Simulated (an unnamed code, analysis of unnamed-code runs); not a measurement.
## Hyperfine coupling of the [AlO4]0 centre in alpha-quartz (PBE0 with 0.1 exact exchange)

Subject: [AlO4]0 centre in alpha-quartz. Wanted: its hyperfine coupling, in one set-up (PBE0 with 0.1 exact exchange, 36-site cell, PBE lattice, 420 eV, k: the zone centre alone, relaxed with the hybrid, started with the impurity moved along one bond). The model is a cell of 36 host atoms with 1 Si taken out and 1 Al put in. The isotropic coupling follows from the spin density at the nucleus, the nuclear g-factor and the total spin. Exact exchange opens the gap, stiffens bonds and lessens the self-interaction error, at many times the cost.

**The experiment.** 17O that bears the hole, isotropic, printed as -26.0 G: -72.86 MHz, by EPR (quoted in “Hybrid functional calculations of the Al impurity in α-quartz: Hole localization and electron paramagnetic resonance parameters”, 2011, Roland Gillen and John Robertson, quoting earlier work (1981)). 27Al, isotropic, printed as -5.8 G: -16.25 MHz, by EPR (quoted in “Hybrid functional calculations of the Al impurity in α-quartz: Hole localization and electron paramagnetic resonance parameters”, 2011, Roland Gillen and John Robertson, quoting earlier work (1981)). The calculation is set beside it at the end.

Program: the unnamed code. Level of theory: plane-wave PAW DFT, PBE0 form with 0.1 exact exchange; relaxation of all atoms of a defect supercell. Results are calculated unless marked as measured.

In doubt: the hybrid run may have settled on a false gap or state (step 2), so the values of those runs are not to be relied on.

### Step 1. The starting structure

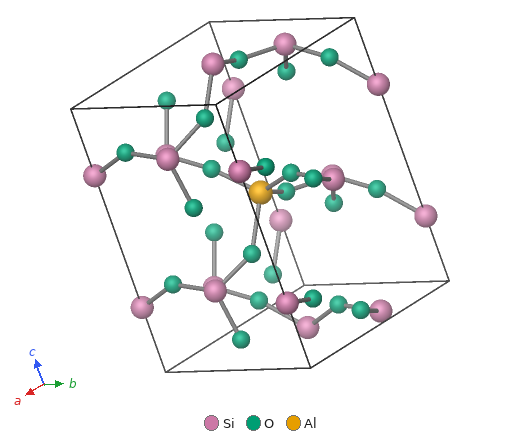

The cell as given, slightly off an axis (silicon pink, oxygen teal, aluminium orange). Some periodic images of atoms are drawn too.

The cell holds 36 atoms: 11 Si, 24 O and 1 Al. Cell: a = 7.452 Å, b = 7.452 Å, c = 10.037 Å, α = 70.3°, β = 70.3°, γ = 71.4°. It derives from SiO2 (space group P3_221). Nearest the centre at fractional (0.500, 0.500, 0.515): Al24 at 0.09 Å, O29 at 1.61 Å, O36 at 1.61 Å, O7 at 1.65 Å, O14 at 1.77 Å, Si20 at 3.10 Å, Si21 at 3.10 Å, Si1 at 3.13 Å.

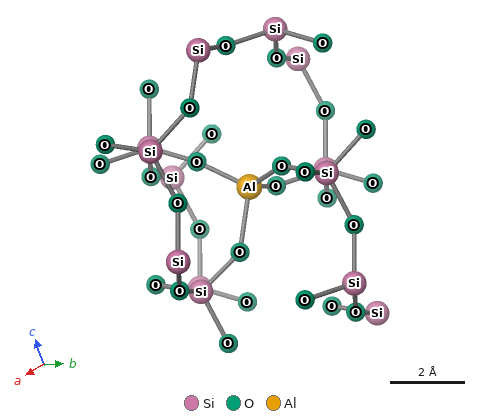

The atoms within 5 Å of the centre.

The host's primitive cell comes from a first run (plane-wave PAW DFT, PBE; relaxation of the host's cell and atoms): vectors of 5.018, 5.018 and 5.509 Å. That is 13.35 Å³ an atom, 6.1 % over the diffraction cell's volume. The supercell is built on it.

### Step 2. Relaxation, charge 0

Every later number rests on the structure around the defect, so the atoms are relaxed at the host's lattice first.

File relax/input.yaml:

```yaml
relax:
  f_tol: 0.02
  max_steps: 80
  random_displacement: { amplitude: 0.01, seed: 937 }
crystal:
  lattice:
    - [-2.50916922, 4.34600857, 5.50897409]
    - [5.01833844, 0.0, 5.50897409]
    - [5.01833844, 8.69201714, 0.0]
  atoms:
    - { symbol: Si, position: [0.095148789, 0.571517878, 0.452425606] }
    - { symbol: Si, position: [0.595148789, 0.071517878, 0.202425606] }
    - { symbol: Si, position: [0.404851211, 0.928482122, 0.035758939] }
    - { symbol: Si, position: [0.904851211, 0.428482122, 0.285758939] }
    - { symbol: Si, position: [0.0, 0.0, 0.261815455] }
    - { symbol: Si, position: [0.5, 0.5, 0.011815455] }
    - { symbol: O, position: [0.317998505, 0.476285379, 0.46906075] }
    - { symbol: O, position: [0.817998505, 0.976285379, 0.21906075] }
    - { symbol: O, position: [0.437678715, 0.023271836, 0.36030408] }
    - { symbol: O, position: [0.937678715, 0.523271836, 0.11030408] }
    - { symbol: O, position: [0.435748606, 0.691868611, 0.074922257] }
    - { symbol: O, position: [0.935748606, 0.191868611, 0.324922257] }
    - { symbol: O, position: [0.182001495, 0.023714621, 0.116202692] }
    - { symbol: O, position: [0.695148482, 0.526232983, 0.355372419] }
    - { symbol: O, position: [0.062321285, 0.476728164, 0.340779355] }
    - { symbol: O, position: [0.562321285, 0.976728164, 0.090779355] }
    - { symbol: O, position: [0.064251394, 0.808131389, 0.388730866] }
    - { symbol: O, position: [0.564251394, 0.308131389, 0.138730866] }
    - { symbol: Si, position: [0.095148789, 0.571517878, 0.952425606] }
    - { symbol: Si, position: [0.595148789, 0.071517878, 0.702425606] }
    - { symbol: Si, position: [0.404851211, 0.928482122, 0.535758939] }
    - { symbol: Si, position: [0.904851211, 0.428482122, 0.785758939] }
    - { symbol: Si, position: [0.0, 0.0, 0.761815455] }
    - { symbol: Al, position: [0.489038791, 0.497909777, 0.520839541] }
    - { symbol: O, position: [0.317998505, 0.476285379, 0.96906075] }
    - { symbol: O, position: [0.817998505, 0.976285379, 0.71906075] }
    - { symbol: O, position: [0.437678715, 0.023271836, 0.86030408] }
    - { symbol: O, position: [0.937678715, 0.523271836, 0.61030408] }
    - { symbol: O, position: [0.435748606, 0.691868611, 0.574922257] }
    - { symbol: O, position: [0.935748606, 0.191868611, 0.824922257] }
    - { symbol: O, position: [0.182001495, 0.023714621, 0.616202692] }
    - { symbol: O, position: [0.682001495, 0.523714621, 0.866202692] }
    - { symbol: O, position: [0.062321285, 0.476728164, 0.840779355] }
    - { symbol: O, position: [0.562321285, 0.976728164, 0.590779355] }
    - { symbol: O, position: [0.064251394, 0.808131389, 0.888730866] }
    - { symbol: O, position: [0.564251394, 0.308131389, 0.638730866] }
basis:
  ecutwfc: 420
  xc_grid: 2
hamiltonian:
  xc: { preset: pbe0, exx: 0.1 }
kpoints:
  mp_grid: { grid: [1, 1, 1] }
magnetization:
  spin_polarized: true
  initial_magnetization: 1
  spin_locking: { lock_magnetization: hard }
scf:
  occupations: { method: fermi_dirac, width: 0.01 }
  max_iter: 120
output:
  forces: true
checkpoint:
  write: "../relax.run"
  compress: false
  write_wavefunctions: true
  write_every: 100000
```

Started as:

```sh
dft run input.yaml --threads 2 --pin off --max-ram 3768MiB --backend cpu --events-out ev --progress --plain --runs-dir out
```

Numbers of over 12 decimals in the logs are rounded to 6 here.

The log of the run:

```text
[... repeated set-up lines and file paths are left out, and long positions are rounded to six places ...]
Engine: dft, x86_64-unknown-linux-gnu
Pseudopotentials: kind: paw
Pseudopotential: Si, paw, valence charge 4, recommended cutoff 420 eV (normal), Si.paw
Pseudopotential: O, paw, valence charge 6, recommended cutoff 420 eV (normal), O.paw
Pseudopotential: Al, paw, valence charge 3, recommended cutoff 420 eV (normal), Al.paw
Functional definition: unnamed
  parameter a_1 = 0.1
  exchange = (1 - a_1)*pbe_x + a_1*exact_x
  correlation = pbe_c
Crystal: 36 atoms, lattice volume = 480.597 Å³
Basis set: ecut = 420 eV, 9403 PW (Γ), exchange–correlation on 100×100×144 points (8 copies of the dense FFT grid, shifted against one another)
Bands: 132, of which v1, the nominal top of the filled ones, is band 96 counted from 1 (95 counted from 0)
Symmetry: 1 space group operations
k-points: 1
Non-local potential: Si, projectors of the file, l = 0: 2, l = 1: 2, l = 2: 2
Non-local potential: O, projectors of the file, l = 0: 2, l = 1: 2, l = 2: 1
Non-local potential: Al, projectors of the file, l = 0: 2, l = 1: 2, l = 2: 1
PAW form: soft (Blöchl's): semilocal exchange-correlation on the pseudo side does not see the compensation charge
PAW frozen core: Si, regenerated for the run's functional, and the local potential with it (the file was generated under x = pbe(κ = 0.804, μ = 0.219515), c = pbe(β = 0.066725))
PAW frozen core: O, regenerated for the run's functional, and the local potential with it (the file was generated under x = pbe(κ = 0.804, μ = 0.219515), c = pbe(β = 0.066725))
PAW frozen core: Al, regenerated for the run's functional, and the local potential with it (the file was generated under x = pbe(κ = 0.804, μ = 0.219515), c = pbe(β = 0.066725))
PAW one-centre angular grid: Si, 110 points (default); XC on 64 Gauss nodes
PAW one-centre angular grid: O, 110 points (default); XC on 64 Gauss nodes
PAW one-centre angular grid: Al, 110 points (default); XC on 64 Gauss nodes
Initial density: superposition of atomic densities (chi_scale 0.1, normalization cell, long waves kept (reshape's long-wave potential 0.03 eV rms))
Starting moments: Σ|m| = 1 μB on 36 of 36 sites
Initial wavefunctions: pseudopotential atomic-orbital guess
Functional: x = pbe(κ = 0.804, μ = 0.219515), c = pbe(β = 0.066725), warm-up for x = 0.9 pbe(κ = 0.804, μ = 0.219515) + 0.1 exact, c = pbe(β = 0.066725)
iter 1 solved again at ethr=3.78e-2 eV; its pass at ethr=1.00e-1 eV (dr2=7.23e1 eV) is discarded
SCF iter   1: F=—  HF=-21207.475687 eV  |F-HF|=—  |Δ(HF+E_count)|=         —  Δρ=6.38e-2 (↑6.38e-2 ↓6.20e-2)  dr2=7.16e1  dr2_m=6.82e-2  M=1.000 μB ∫|m|=1.010 μB  β_m=0.30  ethr=3.78e-2  ⟨swp⟩=2.0  Hψ=1446  notcnv=0
preconditioner: auto → none  [insulator: Δε(μ)=0.028 eV  Ē_g=17.677 eV  σ=0.010 eV  W_gap=0.61  n_scr=102 (ndim 8)  ℏωp=23.4 eV  f_vac=0.010  D(μ)=31.57/eV (n_scr^D=332)]
SCF iter   2: F=—  HF=-21187.059257 eV  |F-HF|=—  |Δ(HF+E_count)|=    2.04e1  Δρ=2.72e-2 (↑2.37e-2 ↓2.72e-2)  dr2=8.98e0  dr2_m=2.21e-1  M=1.000 μB ∫|m|=1.044 μB  β_m=0.36  ethr=3.75e-2  ⟨swp⟩=3.0  Hψ=542  notcnv=0
SCF iter   3: F=—  HF=-21187.108207 eV  |F-HF|=—  |Δ(HF+E_count)|=   4.90e-2  Δρ=1.99e-2 (↑1.51e-2 ↓1.99e-2)  dr2=3.92e0  dr2_m=1.02e-1  M=1.000 μB ∫|m|=1.054 μB  β_m=0.35  ethr=4.70e-3  ⟨swp⟩=7.0  Hψ=824  notcnv=0
SCF iter   4: F=—  HF=-21186.924766 eV  |F-HF|=—  |Δ(HF+E_count)|=   1.83e-1  Δρ=1.80e-2 (↑9.34e-3 ↓1.80e-2)  dr2=2.26e0  dr2_m=2.40e-1  M=1.000 μB ∫|m|=1.077 μB  β_m=0.35  ethr=2.05e-3  ⟨swp⟩=7.0  Hψ=679  notcnv=0
SCF iter   5: F=—  HF=-21187.232124 eV  |F-HF|=—  |Δ(HF+E_count)|=   3.07e-1  Δρ=2.13e-2 (↑6.34e-3 ↓2.13e-2)  dr2=3.79e0  dr2_m=3.52e-1  M=1.000 μB ∫|m|=1.105 μB  β_m=0.26  ethr=1.19e-3  ⟨swp⟩=6.0  Hψ=669  notcnv=0  defer=4
SCF iter   6: F=—  HF=-21186.870170 eV  |F-HF|=—  |Δ(HF+E_count)|=   3.62e-1  Δρ=1.30e-2 (↑2.85e-3 ↓1.30e-2)  dr2=1.21e0  dr2_m=1.61e-1  M=1.000 μB ∫|m|=1.084 μB  β_m=0.20  ethr=1.19e-3  ⟨swp⟩=5.5  Hψ=599  notcnv=0
SCF iter   7: F=—  HF=-21186.822412 eV  |F-HF|=—  |Δ(HF+E_count)|=   4.78e-2  Δρ=5.57e-3 (↑2.07e-3 ↓5.57e-3)  dr2=1.65e-1  dr2_m=3.27e-2  M=1.000 μB ∫|m|=1.076 μB  β_m=0.19  ethr=6.33e-4  ⟨swp⟩=7.5  Hψ=581  notcnv=0  defer=1
SCF iter   8: F=—  HF=-21186.810597 eV  |F-HF|=—  |Δ(HF+E_count)|=   1.18e-2  Δρ=3.62e-3 (↑1.20e-3 ↓3.62e-3)  dr2=4.92e-2  dr2_m=1.59e-2  M=1.000 μB ∫|m|=1.074 μB  β_m=0.46  ethr=8.64e-5  ⟨swp⟩=6.0  Hψ=646  notcnv=0  defer=3
SCF iter   9: F=—  HF=-21186.811704 eV  |F-HF|=—  |Δ(HF+E_count)|=   1.11e-3  Δρ=1.55e-3 (↑5.72e-4 ↓1.55e-3)  dr2=1.30e-2  dr2_m=2.80e-3  M=1.000 μB ∫|m|=1.075 μB  β_m=0.42  ethr=2.57e-5  ⟨swp⟩=7.0  Hψ=666  notcnv=0  defer=4
SCF iter  10: F=—  HF=-21186.816271 eV  |F-HF|=—  |Δ(HF+E_count)|=   4.57e-3  Δρ=3.33e-3 (↑4.83e-4 ↓3.33e-3)  dr2=7.10e-2  dr2_m=1.10e-2  M=1.000 μB ∫|m|=1.088 μB  β_m=0.30  ethr=6.82e-6  ⟨swp⟩=7.0  Hψ=802  notcnv=0  recentre
SCF iter  11: F=—  HF=-21186.812346 eV  |F-HF|=—  |Δ(HF+E_count)|=   3.93e-3  Δρ=2.27e-3 (↑3.20e-4 ↓2.27e-3)  dr2=2.76e-2  dr2_m=5.51e-3  M=1.000 μB ∫|m|=1.078 μB  β_m=0.22  ethr=6.82e-6  ⟨swp⟩=6.5  Hψ=703  notcnv=0
iter 12 solved again at ethr=6.16e-7 eV; its pass at ethr=6.82e-6 eV (dr2=1.18e-3 eV) is discarded
SCF iter  12: F=—  HF=-21186.811736 eV  |F-HF|=—  |Δ(HF+E_count)|=   6.09e-4  Δρ=6.76e-4 (↑2.08e-4 ↓6.76e-4)  dr2=1.17e-3  dr2_m=6.73e-4  M=1.000 μB ∫|m|=1.082 μB  β_m=0.33  ethr=6.16e-7  ⟨swp⟩=2.5  Hψ=990  notcnv=0
SCF iter  13: F=—  HF=-21186.811913 eV  |F-HF|=—  |Δ(HF+E_count)|=   1.77e-4  Δρ=5.65e-4 (↑1.50e-4 ↓5.65e-4)  dr2=1.60e-3  dr2_m=3.70e-4  M=1.000 μB ∫|m|=1.083 μB  β_m=0.32  ethr=6.15e-7  ⟨swp⟩=6.5  Hψ=545  notcnv=0  defer=2
SCF iter  14: F=—  HF=-21186.811927 eV  |F-HF|=—  |Δ(HF+E_count)|=   1.39e-5  Δρ=4.22e-4 (↑7.26e-5 ↓4.22e-4)  dr2=7.39e-4  dr2_m=2.22e-4  M=1.000 μB ∫|m|=1.084 μB  β_m=0.30  ethr=6.15e-7  ⟨swp⟩=3.0  Hψ=482  notcnv=0
SCF iter  15: F=—  HF=-21186.811913 eV  |F-HF|=—  |Δ(HF+E_count)|=   1.38e-5  Δρ=1.57e-4 (↑4.95e-5 ↓1.57e-4)  dr2=7.60e-5  dr2_m=3.67e-5  M=1.000 μB ∫|m|=1.085 μB  β_m=0.30  ethr=3.87e-7  ⟨swp⟩=3.0  Hψ=462  notcnv=0  defer=1
SCF iter  16: F=—  HF=-21186.811929 eV  |F-HF|=—  |Δ(HF+E_count)|=   1.57e-5  Δρ=1.24e-4 (↑4.04e-5 ↓1.24e-4)  dr2=4.64e-5  dr2_m=2.28e-5  M=1.000 μB ∫|m|=1.085 μB  β_m=0.42  ethr=3.98e-8  ⟨swp⟩=3.0  Hψ=504  notcnv=0
SCF iter  17: F=—  HF=-21186.811937 eV  |F-HF|=—  |Δ(HF+E_count)|=   7.77e-6  Δρ=1.09e-4 (↑2.71e-5 ↓1.09e-4)  dr2=5.89e-5  dr2_m=1.42e-5  M=1.000 μB ∫|m|=1.085 μB  β_m=0.41  ethr=2.43e-8  ⟨swp⟩=3.0  Hψ=467  notcnv=0
[...]
SCF iter   5: F=—  HF=-21190.601616 eV  |F-HF|=—  |Δ(HF+E_count)|=  8.88e-10  Δρ=1.19e-6 (↑4.20e-7 ↓1.19e-6)  dr2=8.91e-9  dr2_m=1.63e-9  M=1.000 μB ∫|m|=1.132 μB  β_m=0.51  ethr=6.89e-12  ⟨swp⟩=4.0  Hψ=501  notcnv=0
SCF iter   6: F=-21190.601616 eV  HF=-21190.601616 eV  |F-HF|=1.68e-9  |Δ(HF+E_count)|=  4.58e-10  Δρ=8.22e-7 (↑2.48e-7 ↓8.22e-7)  dr2=3.06e-9  dr2_m=9.14e-10  M=1.000 μB ∫|m|=1.132 μB  ethr=4.02e-12  ⟨swp⟩=4.0  Hψ=492  notcnv=0
SCF 29 converged in 6 iterations: F = -21190.601616 eV  dr2 = 3.06e-9
  Residual-converged pass: ⟨swp⟩=2.0  Hψ=455  notcnv=0  max |occ|·‖R‖ = 7.9e-7 eV (tolerance 1.2e-6 eV)  dr2=3.10e-9  dr2_m=9.18e-10  dr2_onsite=2.22e-10  max |Δocc| = 3.6e-23
hybrid outer 2: dexx = +7.235e-8 eV, tail = 8.47e-9 eV, Δε = 1.93e-4 eV (about 1.31e-5 eV left of the loop's levels), ΔF = 7.62e-3 eV/Å (tail 1.90e-3)
the filled states extend beyond the cell (their overlap across the Brillouin zone is 0.273, against 0 in a metal and nearly 1 for localised states). With one k-point a hybrid's gap, moments and forces can then be wrong. [...]
this state was not tested for a lower state beside it, because the functional holds exact exchange (a hybrid, or Hartree-Fock), whose exchange loop this test does not read (fock_operator); [...]
relax step  12: F+E_penalty+E_count = -21190.60161589 eV  Δ(F+E_penalty+E_count) = -1.119e-4 eV  max|allowed force component| = 1.849e-2 eV/Å  Δτ_max = 0.0037 Å  (15 SCF iters, accepted)
hybrid SCF converged: 2 outer / 15 inner (+0 warm-up), last move |dexx| = 7.24e-8 eV, tail = 8.47e-9 eV
Magnetization: 1.0000 μB (96.0000 up, 95.0000 down)
Absolute magnetization: 1.1329 μB (∫|ρ↑−ρ↓|, with the PAW one-centre terms)
Spin contamination: 0.0032 ħ² per cell (⟨S²⟩ above its minimum at these occupations)
Per-site moments (μB) at R_I (Å): [(-0.000905323, 0.664509), (-6.556392461479176e-5, 0.667095), (-2.0194229517731162e-6, 0.664320), [... 33 left out ...]
Free energy (F): -21190.601616 eV
Harris-Foulkes:  -21190.601616 eV  (|F-HF|=1.68e-9)
Internal energy: -21190.601616 eV  (E = F + TS)
E sigma→0 (E₀):  -21190.601616 eV
Fermi energy:    1.651367 (↑ 4.657066, ↓ 1.651364) eV
--- Per-component energies (eV) ---
  E_band       = -1080.557117
  E_kinetic    = 4809.060985
  E_local      = -12192.445486  (includes V_loc(G=0)·N_el)
  E_nonlocal   = 1414.769389
  E_hartree    = 4402.313321
  E_xc         = -2211.292068
  E_vxc        = -2566.635367  (∫ρ·V_xc dr)
  E_exx        = -250.559714  (= α·E_x^exact, valence–valence)
  E_paw        = -9901.176366  (= ΣΔE_a)
  E_vpaw       = -848.876008  (= ΣTr[D̂ρ^β])
  E_aug_tail   = 0.061979  (compensation charges beyond the density's cutoff)
  E_ewald      = -7260.821618
  E_core_change = -0.512038  (= ΣΔE_core)
  E_smearing   = -0.000000  (= −TS)
  E_closure    = -0.000000  (closes the sum)
  Σ components = -21190.601616   (vs F -21190.601616, Δ=0.00e0)
--- Forces (eV/Å), atoms counted from 1 ---
  atom   1  Si    -0.00199223     0.00174422     0.00152928
  atom   2  Si    -0.00308416    -0.00169694    -0.00268013
  atom   3  Si     0.00733042     0.00689841    -0.00375663
  atom   4  Si    -0.00009855     0.00767316    -0.00431023
  atom   5  Si    -0.00583996     0.00096832     0.00245717
  atom   6  Si     0.00222196    -0.00055186     0.00145467
  atom   7  O     -0.00078867     0.00434894     0.00444080
  atom   8  O      0.00142466     0.00064177    -0.00086850
  atom   9  O      0.00641735     0.00418395    -0.00327617
  atom  10  O      0.00055354    -0.00161279    -0.00473667
  atom  11  O     -0.00130797     0.00181355     0.00013998
  atom  12  O      0.00079386     0.00073774     0.00052599
  atom  13  O     -0.00420199     0.00026867     0.00165144
  atom  14  O      0.01849268     0.00494420    -0.01250696
  atom  15  O     -0.00195527    -0.00159361     0.00103708
  atom  16  O     -0.00070956    -0.00414277     0.00034401
  atom  17  O      0.00404471    -0.00012471     0.00063376
  atom  18  O     -0.00272076     0.00070315     0.00197128
  atom  19  Si    -0.00725019    -0.00375801     0.00528570
  atom  20  Si    -0.00937440    -0.00403581     0.00136764
  atom  21  Si     0.00489856    -0.00200109     0.00046602
  atom  22  Si    -0.00269864    -0.00128796     0.00331045
  atom  23  Si    -0.00466974    -0.00355869     0.00615982
  atom  24  Al    -0.00363890    -0.00126862     0.00314825
  atom  25  O      0.00332248    -0.00599956    -0.00341162
  atom  26  O      0.00021367     0.00234511    -0.00093704
  atom  27  O     -0.00103759    -0.00566012     0.00002434
  atom  28  O      0.00098351     0.00347386    -0.00398196
  atom  29  O     -0.00960805    -0.00099302    -0.00896506
  atom  30  O     -0.00084622    -0.00204815    -0.00002808
  atom  31  O     -0.00046701    -0.00068239    -0.00212830
  atom  32  O      0.00086702    -0.00128028    -0.00052476
  atom  33  O      0.00025250     0.00189371     0.00212088
  atom  34  O      0.00597641     0.00711490     0.00502714
  atom  35  O     -0.00170670     0.00418213    -0.00138265
  atom  36  O      0.00616495    -0.01161046     0.01042059
  max |Σ_I F_I| component: 3.83e-5 eV/Å
--- Band table (eV) ---
  k-point 0 ↑: bands = ["-18.6589", "-18.2360", "-18.1607", "-18.0253", [... 112 left out ...] "12.6620", "12.7633", "12.8385", "12.9260"]
  k-point 0 ↓: bands = ["-18.6348", "-18.2181", "-18.1146", "-17.9882", [... 112 left out ...] "12.6709", "12.7833", "12.8508", "12.9526"]
  guard bands above this table: 12 of the run's 132 bands. The solve was not asked for them (output.publish_guard_bands: true or output.eigenvalues: true publishes all)
--- Relaxed structure (12 steps of the walk, 11 accepted, 0 SCFs on fresh bases) ---
  F+E_penalty+E_count = -21190.60161589 eV   max|allowed force component| = 1.849e-2 eV/Å
  atoms:
    - { symbol: Si, position: [0.090430, 0.569127, 0.450017] }
    - { symbol: Si, position: [0.591513, 0.070426, 0.204076] }
    - { symbol: Si, position: [0.402853, 0.917391, 0.040555] }
    - { symbol: Si, position: [0.905865, 0.427461, 0.277975] }
    - { symbol: Si, position: [-0.003477, -0.004163, 0.259588] }
    - { symbol: Si, position: [0.501583, 0.497344, 0.008107] }
    - { symbol: O, position: [0.308016, 0.467623, 0.472094] }
    - { symbol: O, position: [0.812054, 0.970017, 0.222956] }
    - { symbol: O, position: [0.433806, 0.044739, 0.362444] }
    - { symbol: O, position: [0.943471, 0.520351, 0.103006] }
    - { symbol: O, position: [0.431645, 0.682012, 0.078870] }
    - { symbol: O, position: [0.932918, 0.192250, 0.316490] }
    - { symbol: O, position: [0.177827, 0.014224, 0.114504] }
    - { symbol: O, position: [0.684350, 0.526861, 0.358037] }
    - { symbol: O, position: [0.056259, 0.476431, 0.337827] }
    - { symbol: O, position: [0.552003, 0.965355, 0.102893] }
    - { symbol: O, position: [0.063495, 0.805040, 0.385919] }
    - { symbol: O, position: [0.573260, 0.302368, 0.128422] }
    - { symbol: Si, position: [0.099961, 0.573555, 0.946210] }
    - { symbol: Si, position: [0.601746, 0.067830, 0.709887] }
    - { symbol: Si, position: [0.404820, 0.945733, 0.536830] }
    - { symbol: Si, position: [0.903651, 0.432649, 0.783265] }
    - { symbol: Si, position: [0.002204, 0.002491, 0.765243] }
    - { symbol: Al, position: [0.497306, 0.497692, 0.520948] }
    - { symbol: O, position: [0.320572, 0.474246, 0.964923] }
    - { symbol: O, position: [0.824229, 0.966660, 0.726687] }
    - { symbol: O, position: [0.445662, 0.006182, 0.865764] }
    - { symbol: O, position: [0.932753, 0.523524, 0.607923] }
    - { symbol: O, position: [0.431737, 0.713530, 0.572720] }
    - { symbol: O, position: [0.932320, 0.196403, 0.826153] }
    - { symbol: O, position: [0.182325, 0.036969, 0.619879] }
    - { symbol: O, position: [0.682741, 0.529464, 0.863797] }
    - { symbol: O, position: [0.063325, 0.486116, 0.832255] }
    - { symbol: O, position: [0.566781, 0.987241, 0.590594] }
    - { symbol: O, position: [0.074023, 0.809804, 0.888417] }
    - { symbol: O, position: [0.571341, 0.300122, 0.655800] }
```

It took 5.6 min on 2 threads of Intel Xeon 6975P-C (Granite Rapids), shared host; peak memory 1.2 GiB.

(Continued in part 2 of 2.)

[Logs are printed without paths, hosts, clocks, repeated set-up lines and the standing remarks that a program may print on its own settings, such as how far it seeks lower states.]

[Hosts, paths, dates, database ids (printed as entryN), source tags and the programs' standing remarks are cut or masked in the printed files.]

[For some hosts the program warned that the k-mesh of the response run may be too coarse for force constants and the static dielectric constant; such warnings are not shown here.]
